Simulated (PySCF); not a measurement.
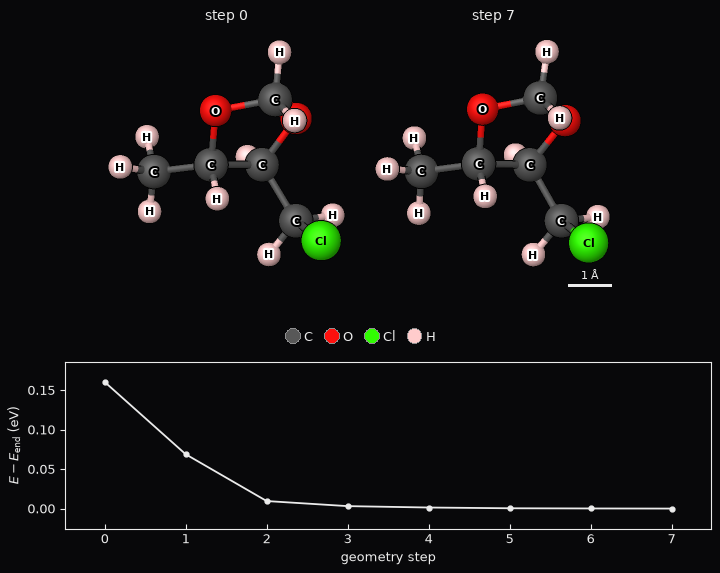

First and last geometry of a relaxation of C$_{5}$H$_{9}$ClO$_{2}$, with the history of the run. The picture is a ball-and-stick view, seen at a tilt.

The start comes from GFN2-xTB. Its atoms were then displaced at random by about 0.01 Å.

Theory: PBE0-D3(BJ)/def2-SVP geometry optimisation, gas phase in PySCF 2.14.0, density-fitted response routines. 

What do the curves and the structures tell?

Answer. It converged. The atom that moves furthest after the best rigid fit is an O atom (0.11 Å). Largest moves by element: O 0.11 Å, H 0.10 Å, Cl 0.07 Å, C 0.06 Å. Some distances before and after: C–H 1.054 → 1.101 Å, C–O 1.428 → 1.388 Å, C–H 1.071 → 1.111 Å, C–C 1.542 → 1.514 Å. Bond angles that change, for instance: O–C–H 105.8° → 109.3°, O–C–H 113.0° → 109.8°, H–C–H 111.6° → 108.8°. Over 7 geometry steps the energy falls by 0.160 eV. The run took 4 min on 1 thread of Intel(R) Xeon(R) Processor @ 2.50GHz, with other jobs on the host.
